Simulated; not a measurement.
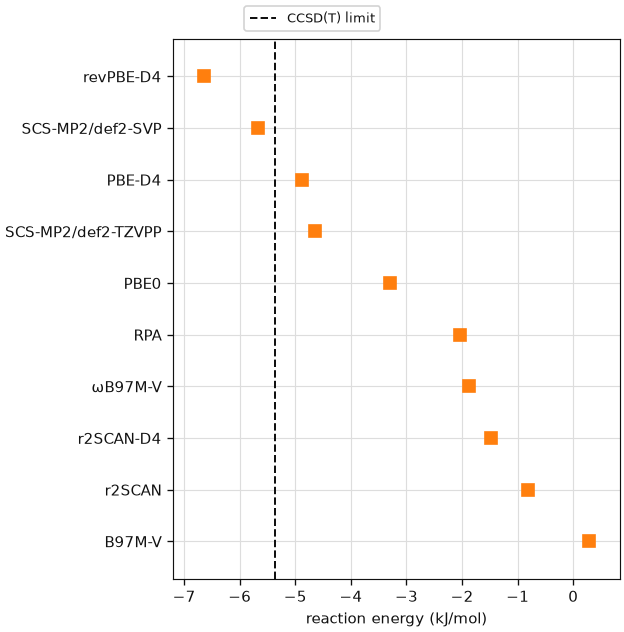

Electronic reaction energy of CH₄BrFSi (FC[SiH2]Br) + H₂O (O) → CH₅BrOSi (OC[SiH2]Br) + HF (F) (SMILES in brackets) at several levels (functionals in def2-TZVPP unless a basis is named), isolated molecules at PBE0-D4 triple-zeta geometries, minima by their frequencies, no zero-point or thermal terms. The line is frozen-core CCSD(T) at the basis limit (MP2 extrapolated from triple and quadruple zeta, plus CCSD(T) less MP2 in a smaller set). RPA holds a correlation term that converges slowly with the basis, so part of the distance to the limit is basis error. No dispersion term is added to PBE0 and r2SCAN. The distance of SCS-MP2/def2-SVP and SCS-MP2/def2-TZVPP to the limit includes basis error.

**Which level comes closest to the line (CCSD(T) limit), and which misses most?**

Closest SCS-MP2/def2-SVP (−5.7 kJ/mol), against −5.4 kJ/mol; farthest B97M-V (0.3 kJ/mol).

**What do zero-point energy and temperature add?**

Zero-point change 0.8 kJ/mol; at 298.15 K and 1 bar the CCSD(T) limit plus thermal terms gives an enthalpy of reaction of −5.2 and a free energy of −1.1 kJ/mol (harmonic PBE0-D4 modes, ideal gas).

Note: no scalar relativity up to krypton; outer-core shells are correlated without core-valence functions, which makes the correlated values less sure; one conformer of each flexible molecule.
